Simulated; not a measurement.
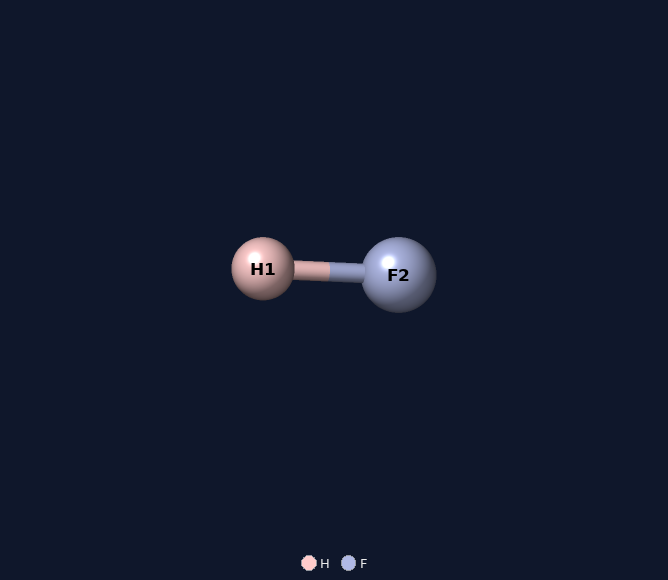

Harmonic vibrations computed with RKS PBE0-D4/def2-TZVP at a stationary point of the same level.

Minimum or transition state?

Answer. A minimum: no imaginary frequency, and the lowest mode lies at 4153 cm⁻¹.

How many vibrational modes are there, and where do they lie?

Answer. 1 modes: 4153 cm⁻¹.

Cost: the PBE0-D4/def2-TZVP vibrational analysis behind this (2 atoms in its input) took 3.9 s (wall time) on 8 threads (processor not recorded). The program was a development build.
